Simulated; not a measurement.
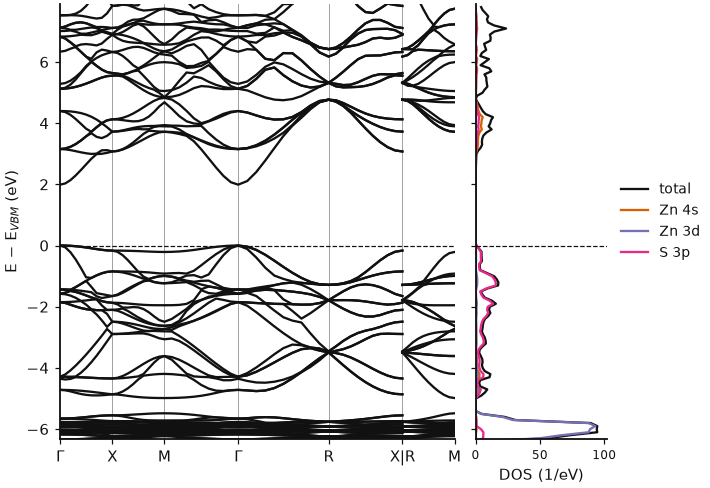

Band structure and density of states. Energies are counted from the top of the valence band. The partial curves are projected on Löwdin-orthogonalised atomic shells; they sum to less than the total at higher energies, where shells without a projector contribute.

Structure: ZnS, space group Pm-3n, 12 atoms in the cell.

DFT PBE, scalar-relativistic, plane waves, PAW, no spin polarisation, 4×4×4 k mesh, 420 eV cutoff, Gaussian smearing of 0.02 eV.

**Metal, semiconductor or insulator, and what is the gap?**

The bands leave a gap. The gap along this path is 1.99 eV and direct: both edges lie at Γ.

**Where is the centre of the Zn 3d band?**

Over the range shown, the centre of the Zn 3d weight lies 5.8 eV below the valence-band top, and the shell is essentially full.

**Where is the tallest peak in the window, and which states make it?**

The tallest peak in the window is at −5.9 eV; by projected weight it is Zn 3d almost alone.

**How many bands meet at the valence-band top?**

Three bands meet at the valence-band top at Γ: it is triply degenerate (spin aside).

**What are the direct gaps at R, M and Γ?**

The direct gaps are 6.06 eV at R, 3.93 eV at M and 1.99 eV at Γ.

The structure is an invented one, so it need not be a known or stable phase.

Run time: the PBE single point behind this (12 atoms in its input) took 77 s on one thread of Arm Neoverse V2, with a peak memory of 1 GiB. Launch command: `dft run input.yaml --threads 1 --pin off --max-ram 2560MiB --backend cpu --events-out ev --progress --plain --runs-dir out`. The host was shared, and the program was a development build.
